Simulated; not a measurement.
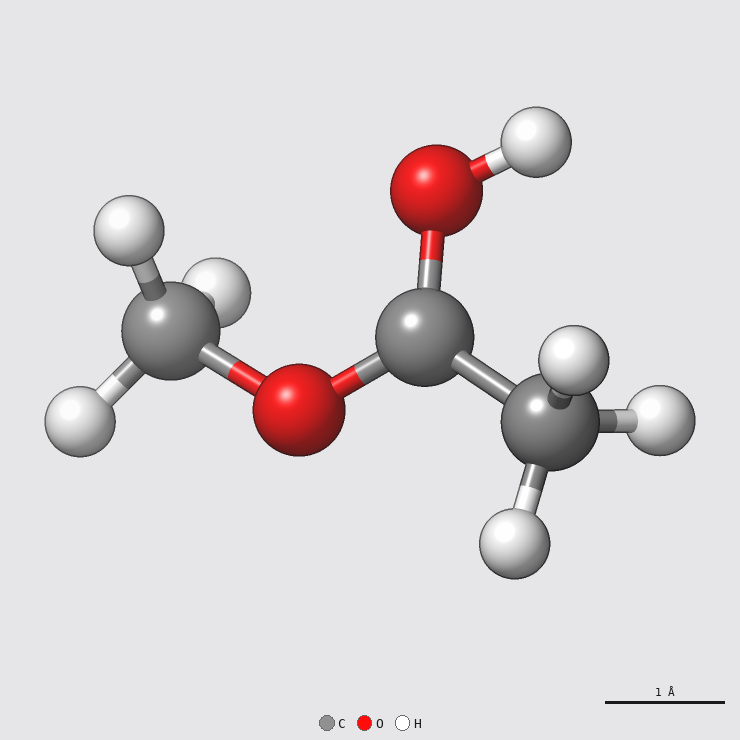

Starting geometry of the run.

The calculation was set up as follows.

```yaml
crystal:
  periodic: [false, false, false]
  atoms:
    - {symbol: C, position_ang: [-1.735897, 0.943237, 0.215307]}
    - {symbol: O, position_ang: [-0.877214, -0.157553, -0.222649]}
    - {symbol: C, position_ang: [0.364226, -0.137611, -0.013752]}
    - {symbol: C, position_ang: [1.185480, -1.268763, -0.473152]}
    - {symbol: O, position_ang: [0.852016, 0.884137, 0.597704]}
    - {symbol: H, position_ang: [-1.661005, 1.039206, 1.296593]}
    - {symbol: H, position_ang: [-1.419914, 1.855788, -0.286176]}
    - {symbol: H, position_ang: [-2.731897, 0.643304, -0.091309]}
    - {symbol: H, position_ang: [1.699975, -1.715786, 0.383380]}
    - {symbol: H, position_ang: [1.947509, -0.905158, -1.169779]}
    - {symbol: H, position_ang: [0.564401, -2.015145, -0.961699]}
    - {symbol: H, position_ang: [1.812319, 0.834344, 0.725522]}
basis:
  gaussian: {orbitals: def2-SVP}
total_charge: 1
hamiltonian: {xc: {name: PBE}, dispersion: d3bjatm}
md: {timestep: 1 fs, n_steps: 50, ensemble: nvt_nose_hoover, temperature: 300, initial_velocities: maxwell_boltzmann, seed: 362}
```

Command:

```sh
dft run in.yaml --threads 2 --pin off --events-out ev --progress --plain --max-ram 32768MiB --backend cpu
```

Output (its end):

```
mean field -7297.91436149 eV, -268.1934060808 hartree, gradient 1.6e-5 eV, S^2 0.000000; 1 other end points of the search recorded, 0 dependent functions left out
the calculation of the forces begins
reference -7297.91439681 eV, -268.1934073786 hartree; 20, 20 occupied and 85, 85 virtual orbitals, 1166 factors
md step    50: t =    50.00 fs  T =   200.3 K  F+E_penalty+E_count = -7298.10637921 eV  E_kin = 0.258961 eV  conserved = -7297.87094175 eV  (29 SCF iters, 3 dispersion substeps)
Total energy: -7298.10641453 eV, -268.2004638996 hartree
Atom 0 at    -1.812574     0.925460     0.234812 Å, force    -0.419135    -0.232045    -0.764238 eV/Å
Atom 1 at    -0.886479    -0.141861    -0.241777 Å, force     1.080022     0.118570     0.444029 eV/Å
Atom 2 at     0.402126    -0.114804    -0.062183 Å, force    -0.721167     0.968035     1.256691 eV/Å
Atom 3 at     1.179177    -1.294569    -0.460083 Å, force     0.508848    -1.049415    -1.104709 eV/Å
Atom 4 at     0.911589     0.901323     0.630389 Å, force     0.167621    -0.612467    -1.009398 eV/Å
Atom 5 at    -1.811459     0.994770     1.348451 Å, force     0.210412    -0.036590    -0.359977 eV/Å
Atom 6 at    -1.481530     1.848384    -0.286689 Å, force    -0.155995     0.072271     0.378112 eV/Å
Atom 7 at    -2.829184     0.607966    -0.158396 Å, force     0.921998     0.172186     0.384898 eV/Å
Atom 8 at     1.637689    -1.774606     0.447375 Å, force    -0.116288     0.313290    -0.236135 eV/Å
Atom 9 at     2.034603    -1.091325    -1.204767 Å, force    -0.908524     0.015808     0.798559 eV/Å
Atom 10 at     0.479372    -2.055145    -0.918188 Å, force     0.509669     0.544004     0.208918 eV/Å
Atom 11 at     1.920550     0.932231     0.642524 Å, force    -1.077461    -0.273648     0.003250 eV/Å
Dipole moment:     0.449337     0.018500     0.039382 e Å
```

The calculation finished and met its thresholds.

Timing: the calculation behind this (12 atoms in its input) needed 78 s of wall time on 2 threads (processor not recorded). The program was a development build.
